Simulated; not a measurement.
**Run report: TaPH$_{3}$Cl$_{3}$F$_{2}$, molecular dynamics (part 1 of 4)**

- system: TaPH$_{3}$Cl$_{3}$F$_{2}$
- method: RHF/def2-SVP

It belongs to a series of runs on one base structure; here: dynamics from the highest image of the converged band. Figures and captions count atoms from 1; the log counts them from 0 in places.

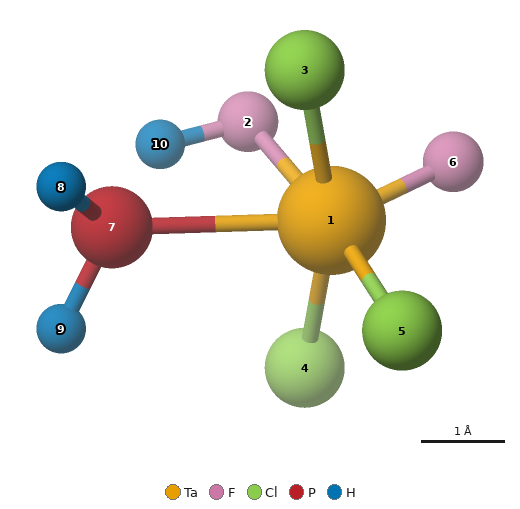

**Figure 1.** The input geometry (ball-and-stick view, seen at a tilt; atoms are numbered from 1 in the order of the input). Sticks mark near contacts.

Input file
```yaml
crystal:
  periodic: [false, false, false]
  atoms:
    - { symbol: Ta, position_ang: [-0.183767, 0.305856, 0.16176] }
    - { symbol: F, position_ang: [1.755079, -0.593705, 0.435597] }
    - { symbol: Cl, position_ang: [-0.56926, -0.265559, 2.402843] }
    - { symbol: Cl, position_ang: [0.704412, 1.194515, -1.817857] }
    - { symbol: Cl, position_ang: [-2.153255, 1.463388, -0.032144] }
    - { symbol: F, position_ang: [-0.534387, -1.38441, -0.528694] }
    - { symbol: P, position_ang: [1.653201, 1.890673, 1.26442] }
    - { symbol: H, position_ang: [1.422557, 2.334424, 2.567663] }
    - { symbol: H, position_ang: [2.030336, 3.031365, 0.553675] }
    - { symbol: H, position_ang: [2.245484, 0.334554, 0.904737] }
basis:
  gaussian: { orbitals: def2-SVP }
hamiltonian:
  xc: hf
md:
  timestep: 0.5
  n_steps: 200
  ensemble: nve
  temperature: 100.0
  initial_velocities: maxwell_boltzmann
  seed: 10822
```

Machine: 4 threads of Intel Xeon (Granite Rapids), 32 GiB of memory available, shared host.

Launched with:
```bash
dft run input.yaml --threads 4 --pin off --max-ram 5120MiB --backend cpu --events-out ev --progress --plain --runs-dir out
```

The program's output
```
Engine: dft, x86_64-unknown-linux-gnu
Functional definition: HF
  exchange = exact_x
  correlation = 0
1488 factors; integrals over basis functions are off by at most 2.9e-4 eV
mean field evaluation 1: about -53756.2544 eV, gradient 5.3e1 eV
mean field evaluation 2: about -53756.4552 eV, gradient 5.3e1 eV
mean field evaluation 4: about -53763.0414 eV, gradient 4.4e0 eV
mean field evaluation 8: about -53763.1427 eV, gradient 5.9e-1 eV
mean field -53763.14592582 eV, -1975.7591708048 hartree, gradient 2.2e-5 eV, S^2 0.000000; 0 other end points of the search recorded, 0 dependent functions left out
the calculation of the forces begins
reference -53763.14592582 eV, -1975.7591708048 hartree; 50, 50 occupied and 97, 97 virtual orbitals, 1488 factors
md step     0: t =     0.00 fs  T =   100.0 K  F+E_penalty+E_count = -53763.14592582 eV  E_kin = 0.103408 eV  conserved = -53763.04251782 eV  (40 SCF iters)
these checks for a lower state are left out or cut short: starts, cluster_reference, orbital_swaps, neighbouring_geometries, increment
1488 factors; integrals over basis functions are off by at most 2.9e-4 eV
mean field evaluation 16: about -53762.8232 eV, gradient 2.5e0 eV
mean field -53763.14466721 eV, -1975.7591245515 hartree, gradient 1.4e-5 eV, S^2 0.000000; 0 other end points of the search recorded, 0 dependent functions left out
the calculation of the forces begins
reference -53763.14466721 eV, -1975.7591245515 hartree; 50, 50 occupied and 97, 97 virtual orbitals, 1488 factors
md step     1: t =     0.50 fs  T =    98.8 K  F+E_penalty+E_count = -53763.14466721 eV  E_kin = 0.102164 eV  conserved = -53763.04250334 eV  (42 SCF iters)
[... from here on the SCF iterations and repeated set-up lines of each step are left out, up to the last step ...]
md step     2: t =     1.00 fs  T =    95.4 K  F+E_penalty+E_count = -53763.14113610 eV  E_kin = 0.098679 eV  conserved = -53763.04245739 eV  (42 SCF iters)
md step     3: t =     1.50 fs  T =    90.6 K  F+E_penalty+E_count = -53763.13606286 eV  E_kin = 0.093674 eV  conserved = -53763.04238893 eV  (42 SCF iters)
md step     4: t =     2.00 fs  T =    85.3 K  F+E_penalty+E_count = -53763.13052821 eV  E_kin = 0.088215 eV  conserved = -53763.04231337 eV  (42 SCF iters)
md step     5: t =     2.50 fs  T =    80.7 K  F+E_penalty+E_count = -53763.12571941 eV  E_kin = 0.083470 eV  conserved = -53763.04224919 eV  (42 SCF iters)
md step     6: t =     3.00 fs  T =    77.8 K  F+E_penalty+E_count = -53763.12264510 eV  E_kin = 0.080434 eV  conserved = -53763.04221157 eV  (42 SCF iters)
md step     7: t =     3.50 fs  T =    77.1 K  F+E_penalty+E_count = -53763.12190086 eV  E_kin = 0.079693 eV  conserved = -53763.04220738 eV  (42 SCF iters)
md step     8: t =     4.00 fs  T =    78.7 K  F+E_penalty+E_count = -53763.12356366 eV  E_kin = 0.081331 eV  conserved = -53763.04223297 eV  (43 SCF iters)
md step     9: t =     4.50 fs  T =    82.2 K  F+E_penalty+E_count = -53763.12724637 eV  E_kin = 0.084969 eV  conserved = -53763.04227727 eV  (42 SCF iters)
md step    10: t =     5.00 fs  T =    87.0 K  F+E_penalty+E_count = -53763.13227404 eV  E_kin = 0.089947 eV  conserved = -53763.04232662 eV  (43 SCF iters)
md step    11: t =     5.50 fs  T =    92.4 K  F+E_penalty+E_count = -53763.13789944 eV  E_kin = 0.095528 eV  conserved = -53763.04237131 eV  (42 SCF iters)
md step    12: t =     6.00 fs  T =    97.7 K  F+E_penalty+E_count = -53763.14346198 eV  E_kin = 0.101052 eV  conserved = -53763.04240999 eV  (43 SCF iters)
md step    13: t =     6.50 fs  T =   102.5 K  F+E_penalty+E_count = -53763.14842615 eV  E_kin = 0.105976 eV  conserved = -53763.04244994 eV  (43 SCF iters)
md step    14: t =     7.00 fs  T =   106.2 K  F+E_penalty+E_count = -53763.15229331 eV  E_kin = 0.109790 eV  conserved = -53763.04250298 eV  (43 SCF iters)
md step    15: t =     7.50 fs  T =   108.2 K  F+E_penalty+E_count = -53763.15444795 eV  E_kin = 0.111871 eV  conserved = -53763.04257705 eV  (42 SCF iters)
md step    16: t =     8.00 fs  T =   107.7 K  F+E_penalty+E_count = -53763.15406617 eV  E_kin = 0.111402 eV  conserved = -53763.04266407 eV  (41 SCF iters)
md step    17: t =     8.50 fs  T =   104.0 K  F+E_penalty+E_count = -53763.15026118 eV  E_kin = 0.107532 eV  conserved = -53763.04272891 eV  (43 SCF iters)
md step    18: t =     9.00 fs  T =    96.6 K  F+E_penalty+E_count = -53763.14261144 eV  E_kin = 0.099900 eV  conserved = -53763.04271151 eV  (42 SCF iters)
md step    19: t =     9.50 fs  T =    86.5 K  F+E_penalty+E_count = -53763.13201102 eV  E_kin = 0.089453 eV  conserved = -53763.04255764 eV  (44 SCF iters)
md step    20: t =    10.00 fs  T =    76.5 K  F+E_penalty+E_count = -53763.12136489 eV  E_kin = 0.079087 eV  conserved = -53763.04227829 eV  (44 SCF iters)
md step    21: t =    10.50 fs  T =    70.9 K  F+E_penalty+E_count = -53763.11527950 eV  E_kin = 0.073287 eV  conserved = -53763.04199294 eV  (45 SCF iters)
md step    22: t =    11.00 fs  T =    73.8 K  F+E_penalty+E_count = -53763.11820189 eV  E_kin = 0.076318 eV  conserved = -53763.04188434 eV  (44 SCF iters)
md step    23: t =    11.50 fs  T =    86.7 K  F+E_penalty+E_count = -53763.13174790 eV  E_kin = 0.089689 eV  conserved = -53763.04205909 eV  (44 SCF iters)
md step    24: t =    12.00 fs  T =   107.1 K  F+E_penalty+E_count = -53763.15320117 eV  E_kin = 0.110757 eV  conserved = -53763.04244450 eV  (44 SCF iters)
md step    25: t =    12.50 fs  T =   129.4 K  F+E_penalty+E_count = -53763.17660724 eV  E_kin = 0.133766 eV  conserved = -53763.04284094 eV  (44 SCF iters)
md step    26: t =    13.00 fs  T =   147.6 K  F+E_penalty+E_count = -53763.19572363 eV  E_kin = 0.152651 eV  conserved = -53763.04307239 eV  (43 SCF iters)
md step    27: t =    13.50 fs  T =   158.2 K  F+E_penalty+E_count = -53763.20669956 eV  E_kin = 0.163618 eV  conserved = -53763.04308111 eV  (43 SCF iters)
md step    28: t =    14.00 fs  T =   160.7 K  F+E_penalty+E_count = -53763.20906379 eV  E_kin = 0.166149 eV  conserved = -53763.04291476 eV  (43 SCF iters)
md step    29: t =    14.50 fs  T =   157.1 K  F+E_penalty+E_count = -53763.20512024 eV  E_kin = 0.162459 eV  conserved = -53763.04266148 eV  (44 SCF iters)
md step    30: t =    15.00 fs  T =   151.1 K  F+E_penalty+E_count = -53763.19864261 eV  E_kin = 0.156240 eV  conserved = -53763.04240212 eV  (43 SCF iters)
md step    31: t =    15.50 fs  T =   146.4 K  F+E_penalty+E_count = -53763.19361868 eV  E_kin = 0.151428 eV  conserved = -53763.04219025 eV  (44 SCF iters)
md step    32: t =    16.00 fs  T =   146.3 K  F+E_penalty+E_count = -53763.19337684 eV  E_kin = 0.151325 eV  conserved = -53763.04205211 eV  (44 SCF iters)
md step    33: t =    16.50 fs  T =   152.9 K  F+E_penalty+E_count = -53763.20011755 eV  E_kin = 0.158120 eV  conserved = -53763.04199772 eV  (44 SCF iters)
md step    34: t =    17.00 fs  T =   167.0 K  F+E_penalty+E_count = -53763.21472209 eV  E_kin = 0.172692 eV  conserved = -53763.04203025 eV  (44 SCF iters)
md step    35: t =    17.50 fs  T =   188.1 K  F+E_penalty+E_count = -53763.23668416 eV  E_kin = 0.194528 eV  conserved = -53763.04215647 eV  (45 SCF iters)
md step    36: t =    18.00 fs  T =   214.3 K  F+E_penalty+E_count = -53763.26402548 eV  E_kin = 0.221637 eV  conserved = -53763.04238888 eV  (45 SCF iters)
md step    37: t =    18.50 fs  T =   242.2 K  F+E_penalty+E_count = -53763.29317369 eV  E_kin = 0.250441 eV  conserved = -53763.04273299 eV  (45 SCF iters)
md step    38: t =    19.00 fs  T =   266.8 K  F+E_penalty+E_count = -53763.31900936 eV  E_kin = 0.275857 eV  conserved = -53763.04315222 eV  (44 SCF iters)
md step    39: t =    19.50 fs  T =   282.5 K  F+E_penalty+E_count = -53763.33560346 eV  E_kin = 0.292086 eV  conserved = -53763.04351763 eV  (45 SCF iters)
md step    40: t =    20.00 fs  T =   285.0 K  F+E_penalty+E_count = -53763.33831345 eV  E_kin = 0.294717 eV  conserved = -53763.04359604 eV  (45 SCF iters)
md step    41: t =    20.50 fs  T =   274.7 K  F+E_penalty+E_count = -53763.32724966 eV  E_kin = 0.284082 eV  conserved = -53763.04316738 eV  (45 SCF iters)
md step    42: t =    21.00 fs  T =   259.0 K  F+E_penalty+E_count = -53763.31016547 eV  E_kin = 0.267862 eV  conserved = -53763.04230343 eV  (46 SCF iters)
md step    43: t =    21.50 fs  T =   250.7 K  F+E_penalty+E_count = -53763.30081193 eV  E_kin = 0.259274 eV  conserved = -53763.04153794 eV  (46 SCF iters)
md step    44: t =    22.00 fs  T =   260.5 K  F+E_penalty+E_count = -53763.31084089 eV  E_kin = 0.269338 eV  conserved = -53763.04150273 eV  (45 SCF iters)
md step    45: t =    22.50 fs  T =   288.7 K  F+E_penalty+E_count = -53763.34075053 eV  E_kin = 0.298492 eV  conserved = -53763.04225804 eV  (45 SCF iters)
md step    46: t =    23.00 fs  T =   324.8 K  F+E_penalty+E_count = -53763.37908737 eV  E_kin = 0.335875 eV  conserved = -53763.04321252 eV  (45 SCF iters)
md step    47: t =    23.50 fs  T =   355.1 K  F+E_penalty+E_count = -53763.41096893 eV  E_kin = 0.367214 eV  conserved = -53763.04375454 eV  (45 SCF iters)
md step    48: t =    24.00 fs  T =   370.9 K  F+E_penalty+E_count = -53763.42727155 eV  E_kin = 0.383549 eV  conserved = -53763.04372239 eV  (44 SCF iters)
md step    49: t =    24.50 fs  T =   371.6 K  F+E_penalty+E_count = -53763.42757013 eV  E_kin = 0.384260 eV  conserved = -53763.04330966 eV  (45 SCF iters)
md step    50: t =    25.00 fs  T =   362.5 K  F+E_penalty+E_count = -53763.41762967 eV  E_kin = 0.374851 eV  conserved = -53763.04277878 eV  (45 SCF iters)
md step    51: t =    25.50 fs  T =   351.2 K  F+E_penalty+E_count = -53763.40546365 eV  E_kin = 0.363155 eV  conserved = -53763.04230848 eV  (45 SCF iters)
md step    52: t =    26.00 fs  T =   344.7 K  F+E_penalty+E_count = -53763.39839803 eV  E_kin = 0.356406 eV  conserved = -53763.04199166 eV  (45 SCF iters)
md step    53: t =    26.50 fs  T =   347.7 K  F+E_penalty+E_count = -53763.40141178 eV  E_kin = 0.359529 eV  conserved = -53763.04188271 eV  (46 SCF iters)
md step    54: t =    27.00 fs  T =   361.8 K  F+E_penalty+E_count = -53763.41616141 eV  E_kin = 0.374131 eV  conserved = -53763.04203003 eV  (45 SCF iters)
md step    55: t =    27.50 fs  T =   384.7 K  F+E_penalty+E_count = -53763.44024755 eV  E_kin = 0.397781 eV  conserved = -53763.04246642 eV  (46 SCF iters)
md step    56: t =    28.00 fs  T =   409.8 K  F+E_penalty+E_count = -53763.46690130 eV  E_kin = 0.423756 eV  conserved = -53763.04314501 eV  (46 SCF iters)
md step    57: t =    28.50 fs  T =   427.6 K  F+E_penalty+E_count = -53763.48604917 eV  E_kin = 0.442212 eV  conserved = -53763.04383759 eV  (46 SCF iters)
md step    58: t =    29.00 fs  T =   429.4 K  F+E_penalty+E_count = -53763.48814605 eV  E_kin = 0.444051 eV  conserved = -53763.04409501 eV  (42 SCF iters)
md step    59: t =    29.50 fs  T =   413.4 K  F+E_penalty+E_count = -53763.47095761 eV  E_kin = 0.427472 eV  conserved = -53763.04348604 eV  (45 SCF iters)
md step    60: t =    30.00 fs  T =   389.8 K  F+E_penalty+E_count = -53763.44528153 eV  E_kin = 0.403097 eV  conserved = -53763.04218490 eV  (46 SCF iters)
md step    61: t =    30.50 fs  T =   377.2 K  F+E_penalty+E_count = -53763.43134245 eV  E_kin = 0.390102 eV  conserved = -53763.04124052 eV  (45 SCF iters)
md step    62: t =    31.00 fs  T =   388.3 K  F+E_penalty+E_count = -53763.44320325 eV  E_kin = 0.401572 eV  conserved = -53763.04163154 eV  (45 SCF iters)
md step    63: t =    31.50 fs  T =   417.7 K  F+E_penalty+E_count = -53763.47500901 eV  E_kin = 0.431984 eV  conserved = -53763.04302503 eV  (45 SCF iters)
md step    64: t =    32.00 fs  T =   446.3 K  F+E_penalty+E_count = -53763.50573685 eV  E_kin = 0.461550 eV  conserved = -53763.04418734 eV  (45 SCF iters)
md step    65: t =    32.50 fs  T =   457.0 K  F+E_penalty+E_count = -53763.51696131 eV  E_kin = 0.472586 eV  conserved = -53763.04437485 eV  (45 SCF iters)
md step    66: t =    33.00 fs  T =   445.6 K  F+E_penalty+E_count = -53763.50448870 eV  E_kin = 0.460747 eV  conserved = -53763.04374137 eV  (45 SCF iters)
md step    67: t =    33.50 fs  T =   419.9 K  F+E_penalty+E_count = -53763.47701607 eV  E_kin = 0.434206 eV  conserved = -53763.04281021 eV  (45 SCF iters)
md step    68: t =    34.00 fs  T =   393.1 K  F+E_penalty+E_count = -53763.44854666 eV  E_kin = 0.406541 eV  conserved = -53763.04200603 eV  (45 SCF iters)
md step    69: t =    34.50 fs  T =   377.2 K  F+E_penalty+E_count = -53763.43160680 eV  E_kin = 0.390052 eV  conserved = -53763.04155507 eV  (46 SCF iters)
md step    70: t =    35.00 fs  T =   378.9 K  F+E_penalty+E_count = -53763.43332726 eV  E_kin = 0.391773 eV  conserved = -53763.04155377 eV  (46 SCF iters)
md step    71: t =    35.50 fs  T =   398.1 K  F+E_penalty+E_count = -53763.45369662 eV  E_kin = 0.411670 eV  conserved = -53763.04202699 eV  (46 SCF iters)
md step    72: t =    36.00 fs  T =   427.7 K  F+E_penalty+E_count = -53763.48522820 eV  E_kin = 0.442322 eV  conserved = -53763.04290656 eV  (46 SCF iters)
md step    73: t =    36.50 fs  T =   454.9 K  F+E_penalty+E_count = -53763.51437922 eV  E_kin = 0.470450 eV  conserved = -53763.04392962 eV  (45 SCF iters)
md step    74: t =    37.00 fs  T =   465.7 K  F+E_penalty+E_count = -53763.52612063 eV  E_kin = 0.481571 eV  conserved = -53763.04455007 eV  (44 SCF iters)
md step    75: t =    37.50 fs  T =   452.9 K  F+E_penalty+E_count = -53763.51250721 eV  E_kin = 0.468380 eV  conserved = -53763.04412689 eV  (44 SCF iters)
md step    76: t =    38.00 fs  T =   424.6 K  F+E_penalty+E_count = -53763.48169690 eV  E_kin = 0.439073 eV  conserved = -53763.04262381 eV  (45 SCF iters)
md step    77: t =    38.50 fs  T =   402.2 K  F+E_penalty+E_count = -53763.45715886 eV  E_kin = 0.415955 eV  conserved = -53763.04120431 eV  (44 SCF iters)
md step    78: t =    39.00 fs  T =   404.9 K  F+E_penalty+E_count = -53763.46003222 eV  E_kin = 0.418722 eV  conserved = -53763.04131013 eV  (46 SCF iters)
md step    79: t =    39.50 fs  T =   431.2 K  F+E_penalty+E_count = -53763.48876096 eV  E_kin = 0.445933 eV  conserved = -53763.04282819 eV  (45 SCF iters)
md step    80: t =    40.00 fs  T =   460.8 K  F+E_penalty+E_count = -53763.52069809 eV  E_kin = 0.476458 eV  conserved = -53763.04424058 eV  (45 SCF iters)
md step    81: t =    40.50 fs  T =   473.1 K  F+E_penalty+E_count = -53763.53368622 eV  E_kin = 0.489184 eV  conserved = -53763.04450189 eV  (44 SCF iters)
md step    82: t =    41.00 fs  T =   462.6 K  F+E_penalty+E_count = -53763.52214841 eV  E_kin = 0.478387 eV  conserved = -53763.04376175 eV  (44 SCF iters)
md step    83: t =    41.50 fs  T =   438.5 K  F+E_penalty+E_count = -53763.49614211 eV  E_kin = 0.453452 eV  conserved = -53763.04268984 eV  (44 SCF iters)
md step    84: t =    42.00 fs  T =   415.7 K  F+E_penalty+E_count = -53763.47171545 eV  E_kin = 0.429890 eV  conserved = -53763.04182577 eV  (44 SCF iters)
md step    85: t =    42.50 fs  T =   407.0 K  F+E_penalty+E_count = -53763.46230123 eV  E_kin = 0.420866 eV  conserved = -53763.04143549 eV  (44 SCF iters)
md step    86: t =    43.00 fs  T =   418.2 K  F+E_penalty+E_count = -53763.47407562 eV  E_kin = 0.432473 eV  conserved = -53763.04160275 eV  (44 SCF iters)
md step    87: t =    43.50 fs  T =   446.8 K  F+E_penalty+E_count = -53763.50436902 eV  E_kin = 0.462064 eV  conserved = -53763.04230490 eV  (43 SCF iters)
md step    88: t =    44.00 fs  T =   482.3 K  F+E_penalty+E_count = -53763.54212874 eV  E_kin = 0.498745 eV  conserved = -53763.04338415 eV  (43 SCF iters)
md step    89: t =    44.50 fs  T =   509.1 K  F+E_penalty+E_count = -53763.57084220 eV  E_kin = 0.526409 eV  conserved = -53763.04443325 eV  (43 SCF iters)
md step    90: t =    45.00 fs  T =   513.1 K  F+E_penalty+E_count = -53763.57538072 eV  E_kin = 0.530623 eV  conserved = -53763.04475794 eV  (44 SCF iters)
md step    91: t =    45.50 fs  T =   492.1 K  F+E_penalty+E_count = -53763.55259603 eV  E_kin = 0.508821 eV  conserved = -53763.04377470 eV  (44 SCF iters)
md step    92: t =    46.00 fs  T =   461.4 K  F+E_penalty+E_count = -53763.51900358 eV  E_kin = 0.477092 eV  conserved = -53763.04191152 eV  (45 SCF iters)
md step    93: t =    46.50 fs  T =   447.0 K  F+E_penalty+E_count = -53763.50302511 eV  E_kin = 0.462202 eV  conserved = -53763.04082293 eV  (44 SCF iters)
md step    94: t =    47.00 fs  T =   463.3 K  F+E_penalty+E_count = -53763.52075869 eV  E_kin = 0.479104 eV  conserved = -53763.04165450 eV  (44 SCF iters)
md step    95: t =    47.50 fs  T =   499.5 K  F+E_penalty+E_count = -53763.55997479 eV  E_kin = 0.516494 eV  conserved = -53763.04348105 eV  (45 SCF iters)
md step    96: t =    48.00 fs  T =   530.3 K  F+E_penalty+E_count = -53763.59300884 eV  E_kin = 0.548418 eV  conserved = -53763.04459082 eV  (45 SCF iters)
md step    97: t =    48.50 fs  T =   538.9 K  F+E_penalty+E_count = -53763.60160886 eV  E_kin = 0.557218 eV  conserved = -53763.04439123 eV  (44 SCF iters)
md step    98: t =    49.00 fs  T =   525.7 K  F+E_penalty+E_count = -53763.58701280 eV  E_kin = 0.543611 eV  conserved = -53763.04340207 eV  (45 SCF iters)
md step    99: t =    49.50 fs  T =   503.8 K  F+E_penalty+E_count = -53763.56333545 eV  E_kin = 0.520992 eV  conserved = -53763.04234326 eV  (45 SCF iters)
md step   100: t =    50.00 fs  T =   488.4 K  F+E_penalty+E_count = -53763.54669012 eV  E_kin = 0.505027 eV  conserved = -53763.04166273 eV  (45 SCF iters)
md step   101: t =    50.50 fs  T =   489.5 K  F+E_penalty+E_count = -53763.54774289 eV  E_kin = 0.506202 eV  conserved = -53763.04154099 eV  (45 SCF iters)
md step   102: t =    51.00 fs  T =   509.1 K  F+E_penalty+E_count = -53763.56841596 eV  E_kin = 0.526410 eV  conserved = -53763.04200639 eV  (44 SCF iters)
md step   103: t =    51.50 fs  T =   540.0 K  F+E_penalty+E_count = -53763.60133765 eV  E_kin = 0.558372 eV  conserved = -53763.04296550 eV  (44 SCF iters)
md step   104: t =    52.00 fs  T =   568.2 K  F+E_penalty+E_count = -53763.63162937 eV  E_kin = 0.587513 eV  conserved = -53763.04411642 eV  (44 SCF iters)
md step   105: t =    52.50 fs  T =   577.7 K  F+E_penalty+E_count = -53763.64218969 eV  E_kin = 0.597349 eV  conserved = -53763.04484102 eV  (44 SCF iters)
md step   106: t =    53.00 fs  T =   560.1 K  F+E_penalty+E_count = -53763.62353370 eV  E_kin = 0.579149 eV  conserved = -53763.04438452 eV  (44 SCF iters)
md step   107: t =    53.50 fs  T =   524.0 K  F+E_penalty+E_count = -53763.58455466 eV  E_kin = 0.541903 eV  conserved = -53763.04265118 eV  (44 SCF iters)
```

The run behind this (10 atoms in its input) took 5.5 min of wall time on 4 threads of Intel Xeon 6975P-C (Granite Rapids). The machine was shared, so the time is rough. The program was a development build.
